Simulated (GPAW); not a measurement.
# One shape, several levels: C2H4P+ (SMILES C1=C[PH2+]1)

Wanted: a comparison of 5 runs (PBE/real-space grid, revPBE-D3(BJ)/real-space grid, revTPSS-D4/real-space grid, BLYP/sz(dzp), PBE/dzp) of C2H4P+. 

The calculation is run with GPAW 26.7.0.

5 further runs of the same task are left out: 2 that didn't finish, 3 set aside as unsound or not needed.

### 1 The molecule

C2H4P+: 7 atoms, total charge +1, spin state singlet. SMILES: `C1=C[PH2+]1`. The shape is that of a GFN2-xTB optimisation.

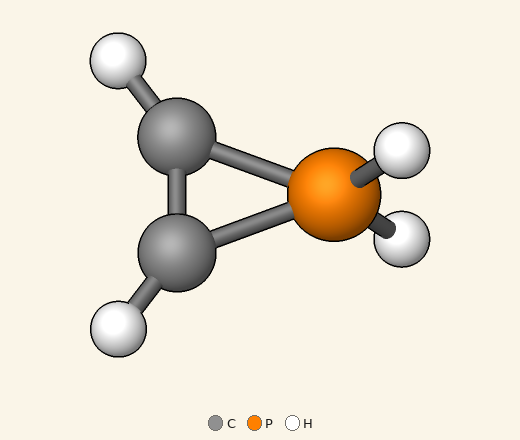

The structure, seen from a chosen angle (carbon grey, phosphorus orange, hydrogen white).

### 2 Energy and one-electron properties at PBE/real-space grid (scalar-relativistic datasets) (run 1)

Contents of c2h4p.py:

```python
from ase.io.zmatrix import parse_zmatrix
from gpaw import GPAW

# Set up the molecule
mol = parse_zmatrix("""
C
C 1 1.327941
P 2 1.782427 1 68.13592
H 1 1.072233 2 144.78762 3 179.73107
H 2 1.072253 1 144.89185 4 -0.4492
H 3 1.379815 2 118.78875 5 77.8421
H 3 1.380029 6 117.73989 1 -154.58298
""")
mol.center(vacuum=4.5)

# DFT calculator
calculator = GPAW(mode='fd', maxiter=150, h=0.18, xc='PBE', charge=1, txt='-')
mol.calc = calculator

energy = mol.get_potential_energy()
print(f'Energy                  {energy:.5f} eV')
forces = mol.get_forces()
print('Forces (eV/Ang)')
for symbol, f in zip(mol.symbols, forces):
    print(f'{symbol:2} {f[0]:9.4f} {f[1]:9.4f} {f[2]:9.4f}')
homo, lumo = calculator.get_homo_lumo()
print(f'HOMO = {homo:.3f} eV')
print(f'LUMO                    {lumo:.3f} eV')
print(f'Gap                     {lumo - homo:.3f} eV')
```

Command:

```
$ python c2h4p.py > c2h4p.log
```

Log:

```text
[...]
Number of symmetries: 1
[...]
  Number of IBZ points: 1
[...]
Spin-components: 1 (collinear spins)
Bands:           14
[...]
  Valence electrons: 17.0
[...]
  Grid points: [68 68 64]
  Charge: 1.0  # |e|
[...]
    cutoffs:
[...]
occupation numbers:
  # Zero width
[...]
xc functional:
  name: PBE with 2 nearest neighbor stencil
[...]
|iter     |     time |      energy | eigst |  dens |
[...]
|iter:   1| 00:00:06 |  -33.646678 | +1.37 |       |
[...]
|iter:  13| 00:00:30 |  -27.681024c| -7.44c| -5.58c|
Converged in 13 steps
[...]
Energy contributions relative to reference atoms: (reference = -11408.130539)
Energy contributions:
  Kinetic:          28.836858
  Coulomb:         -30.741678
  Zero:              0.110354
  External:          0.000000
  Xc:              -25.886557
  Entropy:           0.000000
  Spinorbit:         0.000000
  ----------------------------
  Free energy:     -27.681024
  Extrapolated:    -27.681024
dipole moment: (6.039837, 6.167531, 5.681142)  # |e|*Ang
Fermi level: -10.960
Eigenvalues  # (at kpt = [0.000, 0.000, 0.000])
| band index |      eig [eV] | occ [0-2] |
|------------|---------------|-----------|
|          0 |       -27.925 |     2.000 |
|          1 |       -21.977 |     2.000 |
|          2 |       -20.330 |     2.000 |
|          3 |       -18.831 |     2.000 |
|          4 |       -17.561 |     2.000 |
|          5 |       -15.615 |     2.000 |
|          6 |       -14.110 |     2.000 |
|          7 |       -14.008 |     2.000 |
|          8 |        -7.913 |     0.000 |
|          9 |        -7.639 |     0.000 |
|         10 |        -6.511 |     0.000 |
|         11 |        -5.923 |     0.000 |
[...]
Gap: 6.095 eV
Transition (v -> c):
[...]
Forces (eV/Ang)
C     1.1791    0.6216   -0.0035
C    -1.1741    0.6211    0.0035
P    -0.0076   -1.8544    0.0036
H    -0.5391   -0.2447    0.0058
H     0.5363   -0.2454   -0.0048
H     0.0021    0.5913   -0.5013
H    -0.0040    0.5877    0.4977
HOMO = -14.008 eV
LUMO                    -7.913 eV
Gap                     6.095 eV
```

It took 31 s on 1 thread of Intel Xeon Platinum 8375C at 2.90GHz (Ice Lake), shared host; peak memory 0.77 GiB.

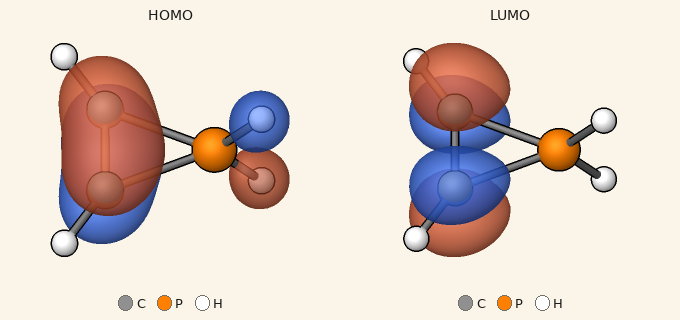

Frontier orbitals of this run, surfaces at ±0.2 Å^-3/2.

### 3 The charge distribution at revPBE-D3(BJ)/real-space grid (scalar-relativistic datasets) (run 2)

Contents of gs.xyz:

```xyz
7

C     -0.778470    -0.566580    -0.234630
C     -0.248980     0.502140    -0.818500
P      0.641320     0.041450     0.655330
H     -1.561160    -1.297370    -0.289630
H     -0.328630     1.179530    -1.645860
H      0.433780     0.766330     1.810910
H      1.842140    -0.625510     0.522380
```

Contents of sp.py:

```python
from ase.calculators.mixing import SumCalculator
from ase.dft.wannier import Wannier
from ase.io import read
from dftd3.ase import DFTD3
from gpaw import GPAW

# Structure
molecule = read('gs.xyz')
molecule.center(vacuum=4.5)

# Ground state
calc = GPAW(mode='fd',
            h=0.18,
            xc='revPBE',
            charge=1,
            maxiter=100,
            symmetry='off',
            txt='gs.txt')
molecule.calc = SumCalculator([DFTD3(method='revPBE', damping='d3bj'), calc])

energy = molecule.get_potential_energy()
print(f'Energy = {energy:.5f} eV')

wan = Wannier(8, calc, initialwannier='bloch')
wan.localize()
centres = wan.get_centers()
radii_w = wan.get_radii()
for c, r in zip(centres, radii_w):
    print(f'centre {c[0]:8.3f} {c[1]:8.3f} {c[2]:8.3f}  radius {r:6.3f}')
```

Command:

```
$ OMP_NUM_THREADS=1 python sp.py
```

Log:

```text
Energy = -27.13347 eV
centre    6.404    6.295    5.977  radius  1.004
centre    6.570    6.336    7.603  radius  0.898
centre    4.806    4.772    5.895  radius  0.805
centre    5.780    6.727    4.822  radius  0.805
centre    7.536    5.383    6.720  radius  0.899
centre    5.723    5.592    5.464  radius  0.950
centre    5.916    5.312    6.514  radius  1.004
centre    5.378    5.940    5.782  radius  0.951
```

gs.txt:

```text
__  _  _
 | _ |_)|_||  |
 |__||  | ||/\| - 26.7.0

units:  Angstrom and eV
cores:  1
OpenMP: False

Versions:
  Python: 3.12.14
  ASE:    3.29.0
  Numpy:  2.5.5
  Scipy:  1.18.1
  Libxc:  7.0.0

        _gpaw.cpython-312-x86_64-linux-gnu.so

Input parameters:
  mode=FD(),
  charge=1,
  h=0.18,
  maxiter=100,
  symmetry=Symmetry(point_group=False, time_reversal=False),
  xc=XC(name='revPBE')

[... 58 lines left out ...]
|   |                                coordinates |     weight |
[... 101 lines left out ...]
Reference energy: -11414.008470  # eV
[... 3 lines left out ...]
  Converge bands: occupied
[... 12 lines left out ...]
  Fourier metric: weight=20.0, sigma=0.015
[... 15 lines left out ...]
convergence criteria:
- Maximum [total energy] change in last 3 cyles: 0.0005 eV / valence electron
[... 13 lines left out ...]
Converged in 14 steps
[... 12 lines left out ...]
  Free energy:     -26.791719
[... 2 lines left out ...]
dipole moment: (6.276686, 5.812608, 6.366571)  # |e|*Ang

Fermi level: -10.899
Eigenvalues  # (at kpt = [0.000, 0.000, 0.000])
| band index |      eig [eV] | occ [0-2] |
|------------|---------------|-----------|
|          0 |       -27.918 |     2.000 |
|          1 |       -21.956 |     2.000 |
|          2 |       -20.338 |     2.000 |
[... 10 lines of this table left out ...]
|         13 |        -3.440 |     0.000 |

Gap: 6.128 eV
Transition (v -> c):
  (s=0, k=0, n=7, [0.00, 0.00, 0.00]) -> (s=0, k=0, n=8, [0.00, 0.00, 0.00])
No difference between direct/indirect transitions
vacuum-level: 0.000  # V

timing:  # [seconds]
  Total: 38.140  # ━━━━━━━━━━━━━━━━━━━━━━━━━━━━━━━━━━━━━━━━━━━━━━━━━━━━━━━━━━
  Init:   7.149  # ━━━━━━━━━━━
  SCF:   30.424  # ━━━━━━━━━━━━━━━━━━━━━━━━━━━━━━━━━━━━━━━━━━━━━━╸

Max RSS: 795.121  # MiB
```

Wall time 39 s (1 thread of Intel Xeon Platinum 8375C at 2.90GHz (Ice Lake), shared host); peak memory 0.78 GiB.

Runs 3 to 4 aren't shown in full; the table further down has their settings and results.

### 4 Energy and one-electron properties at PBE/dzp (scalar-relativistic datasets) (run 5)

Contents of run.py:

```python
from ase.io.zmatrix import parse_zmatrix
from gpaw import GPAW

# Structure
atoms = parse_zmatrix("""
C
C 1 1.327941
P 2 1.782427 1 68.13592
H 1 1.072233 2 144.78762 3 179.73107
H 2 1.072253 1 144.89185 4 -0.4492
H 3 1.379815 2 118.78875 5 77.8421
H 3 1.380029 6 117.73989 1 -154.58298
""")
atoms.center(vacuum=4.5)

# DFT calculator
dft = GPAW(mode="lcao", basis="dzp", h=0.18, xc="PBE", charge=1, maxiter=150, txt="-")
atoms.calc = dft

energy = atoms.get_potential_energy()
print(f"Energy: {energy:.5f} eV")
forces = atoms.get_forces()
print("Forces (eV/Ang)")
for symbol, f in zip(atoms.symbols, forces):
    print(f'{symbol:2} {f[0]:9.4f} {f[1]:9.4f} {f[2]:9.4f}')
homo, lumo = dft.get_homo_lumo()
print(f"HOMO                    {homo:.3f} eV")
print(f"LUMO: {lumo:.3f} eV")
print(f"Gap: {lumo - homo:.3f} eV")
```

Command:

```
$ python3 -u run.py | tee run.out
```

Log:

```text
[...]
Number of symmetries: 1
[...]
  Number of IBZ points: 1
[...]
basis functions: 59
Spin-components: 1 (collinear spins)
Bands:           14
[...]
  Valence electrons: 17.0
[...]
  Grid points: [68 68 64]
  Charge: 1.0  # |e|
[...]
    cutoffs:
[...]
occupation numbers:
  # Zero width
[...]
xc functional:
  name: PBE with 2 nearest neighbor stencil
[...]
|iter     |     time |      energy | eigst |  dens |
[...]
|iter:   1| 00:00:13 |  -29.844405 |      c|       |
[...]
|iter:   8| 00:00:21 |  -26.382825c|      c| -4.01c|
Converged in 8 steps
[...]
Energy contributions relative to reference atoms: (reference = -11408.130539)
Energy contributions:
  Kinetic:          18.792172
  Coulomb:         -20.429009
  Zero:              0.040544
  External:          0.000000
  Xc:              -24.786531
  Entropy:           0.000000
  Spinorbit:         0.000000
  ----------------------------
  Free energy:     -26.382825
  Extrapolated:    -26.382825
dipole moment: (6.039962, 6.185760, 5.681169)  # |e|*Ang
Fermi level: -10.869
Eigenvalues  # (at kpt = [0.000, 0.000, 0.000])
| band index |      eig [eV] | occ [0-2] |
|------------|---------------|-----------|
|          0 |       -28.112 |     2.000 |
|          1 |       -22.089 |     2.000 |
|          2 |       -20.388 |     2.000 |
|          3 |       -18.867 |     2.000 |
|          4 |       -17.629 |     2.000 |
|          5 |       -15.669 |     2.000 |
|          6 |       -14.176 |     2.000 |
|          7 |       -14.009 |     2.000 |
|          8 |        -7.729 |     0.000 |
|          9 |        -7.454 |     0.000 |
|         10 |        -6.168 |     0.000 |
|         11 |        -5.470 |     0.000 |
[...]
Gap: 6.280 eV
Transition (v -> c):
[...]
Forces (eV/Ang)
C     0.6054    0.7793   -0.0006
C    -0.6041    0.7769    0.0013
P    -0.0060   -1.7398    0.0039
H    -1.1219   -0.6761    0.0039
H     1.1210   -0.6764   -0.0036
H     0.0003    0.8075   -0.8412
H    -0.0040    0.8038    0.8370
HOMO                    -14.009 eV
LUMO: -7.729 eV
Gap: 6.280 eV
```

Run time: 22 s. Hardware: 1 thread of Intel Xeon Platinum 8375C at 2.90GHz (Ice Lake), shared host; peak memory 0.77 GiB.

### 5 The series

| run | level | iteration cap | symmetry | energy (Eh) | HOMO energy (eV) | LUMO energy (eV) | HOMO–LUMO gap (eV) | wall time |
| --- | --- | --- | --- | --- | --- | --- | --- | --- |
| 1 | PBE/real-space grid (scalar-relativistic datasets) | 150 | on | -420.258323 | -14.01 | -7.91 | 6.09 | 31 s |
| 2 | revPBE-D3(BJ)/real-space grid (scalar-relativistic datasets) | 100 | off | -420.454211 | -13.96 | -7.83 | 6.13 | 39 s |
| 3 | revTPSS-D4/real-space grid (scalar-relativistic datasets) | 100 | on | -420.416655 | -14.05 | -7.61 | 6.43 | 3.1 min |
| 4 | BLYP/sz(dzp) (scalar-relativistic datasets, Held-Walter continuum water) | 100 | on | -420.172999 | -10.27 | -4.23 | 6.05 | 2 min |
| 5 | PBE/dzp (scalar-relativistic datasets) | 150 | on | -420.210616 | -14.01 | -7.73 | 6.28 | 22 s |

### 6 What came out

| quantity | value |
| --- | --- |
| run 5: energy as printed (from the program's reference atoms) | -26.3828 eV |
| run 5: HOMO energy | -14.01 eV |
| run 5: LUMO energy | -7.73 eV |
| run 5: HOMO–LUMO gap | 6.28 eV |
| run 5: largest force on an atom | 1.740 eV/Å |

In words: The HOMO–LUMO gap runs from 6.05 eV (BLYP/sz(dzp)) to 6.43 eV (revTPSS-D4/real-space grid). The two ends differ in method and basis and solvent. Totals of different functionals can't be ranked against each other. All runs together took 6.7 min, the longest 3.1 min.
